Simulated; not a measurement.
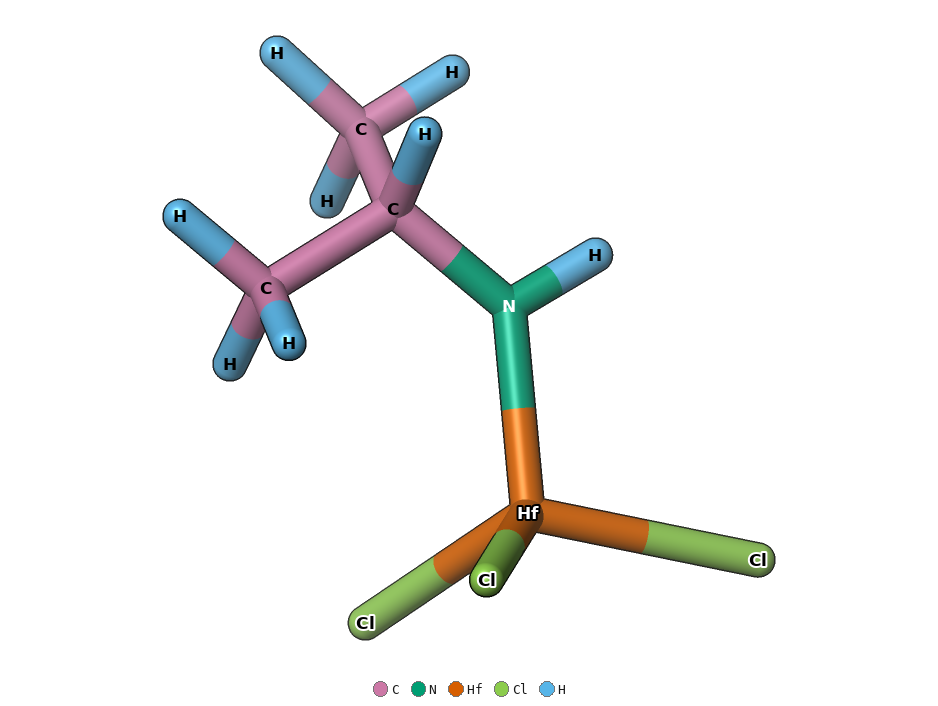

Starting geometry of the run.

Input:

```yaml
crystal:
  periodic: [false, false, false]
  atoms:
    - {symbol: C, position_ang: [0.869501, 1.143182, 0.446965]}
    - {symbol: C, position_ang: [0.528461, -0.315060, 0.695394]}
    - {symbol: C, position_ang: [1.572717, -1.240125, 0.091106]}
    - {symbol: N, position_ang: [-0.797206, -0.611797, 0.162770]}
    - {symbol: Hf, position_ang: [-2.140143, 0.461489, -0.843353]}
    - {symbol: Cl, position_ang: [-2.834315, 2.280041, 0.470206]}
    - {symbol: Cl, position_ang: [-1.179919, 1.245631, -2.838017]}
    - {symbol: Cl, position_ang: [-3.893419, -1.027229, -1.256729]}
    - {symbol: H, position_ang: [0.135084, 1.809591, 0.907782]}
    - {symbol: H, position_ang: [0.916342, 1.353915, -0.626641]}
    - {symbol: H, position_ang: [1.845278, 1.386455, 0.870651]}
    - {symbol: H, position_ang: [0.507308, -0.477751, 1.782021]}
    - {symbol: H, position_ang: [2.557540, -1.046862, 0.523500]}
    - {symbol: H, position_ang: [1.325363, -2.288687, 0.275783]}
    - {symbol: H, position_ang: [1.632425, -1.089489, -0.989870]}
    - {symbol: H, position_ang: [-1.045017, -1.583312, 0.328441]}
basis:
  gaussian: {orbitals: def2-SVP}
hamiltonian: {xc: {name: PBE}}
md: {timestep: 1 fs, n_steps: 50, ensemble: nvt_langevin, temperature: 300, initial_velocities: maxwell_boltzmann, friction: 0.01, seed: 189}
```

Command:

```sh
dft run in.yaml --threads 5 --pin off --events-out ev --progress --plain --max-ram 66560MiB --backend cuda --devices 0, --max-vram 37GiB
```

What the program printed (its end):

```
mean field -43577.54193133 eV, -1601.4451280575 hartree, gradient 9.3e-6 eV, S^2 0.000000; 1 other end points of the search recorded, 0 dependent functions left out
the calculation of the forces begins
reference -43577.54200904 eV, -1601.4451309134 hartree; 48, 48 occupied and 134, 134 virtual orbitals, 2009 factors
md step    50: t =    50.00 fs  T =   298.9 K  F+E_penalty+E_count = -43577.54193133 eV  E_kin = 0.618266 eV  (54 SCF iters)
Total energy: -43577.54200904 eV, -1601.4451309134 hartree
Atom 0 at     1.076722     1.270578     0.286265 Å, force     1.154580    -0.689495    -1.941925 eV/Å
Atom 1 at     0.671351    -0.130605     0.699829 Å, force    -1.927860     0.317647     0.767412 eV/Å
Atom 2 at     1.569651    -1.255755     0.288045 Å, force     2.541232     0.118456     0.479625 eV/Å
Atom 3 at    -0.733737    -0.434748     0.293002 Å, force    -0.133715     1.836309    -1.476111 eV/Å
Atom 4 at    -2.180824     0.452153    -0.901949 Å, force     0.535903    -0.682412     1.185189 eV/Å
Atom 5 at    -2.878183     2.294158     0.422964 Å, force    -0.064345    -0.109924    -0.142085 eV/Å
Atom 6 at    -1.196205     1.373229    -2.821382 Å, force     0.064557     0.008278    -0.238931 eV/Å
Atom 7 at    -3.920834    -1.168058    -1.237410 Å, force     0.406675     0.362539     0.062351 eV/Å
Atom 8 at     0.379686     2.052381     0.580023 Å, force    -0.477106     0.340802     0.288548 eV/Å
Atom 9 at     1.215061     1.302006    -0.861644 Å, force    -0.185201     0.131286     1.197449 eV/Å
Atom 10 at     2.070371     1.473049     0.725367 Å, force     0.076933     0.256054     0.008976 eV/Å
Atom 11 at     0.641699    -0.127660     1.822535 Å, force     0.102686    -0.006596    -0.112957 eV/Å
Atom 12 at     2.636362    -0.986455     0.758678 Å, force    -1.684245    -0.884629    -0.896299 eV/Å
Atom 13 at     1.200834    -2.227065     0.717636 Å, force     0.352723     0.367390    -0.251397 eV/Å
Atom 14 at     1.698286    -1.346884    -0.826293 Å, force    -0.135939     0.030488     0.491054 eV/Å
Atom 15 at    -0.990937    -1.290265     0.733767 Å, force    -0.626879    -1.396194     0.579102 eV/Å
Dipole moment:     0.521944    -0.308369     0.285295 e Å
```

The run converged.

The run behind this (16 atoms in its input) took 5 min of wall time on one NVIDIA H100 GPU, with 5 threads of AMD EPYC 7R13. The host and GPU were shared with other jobs. The program was a development build.
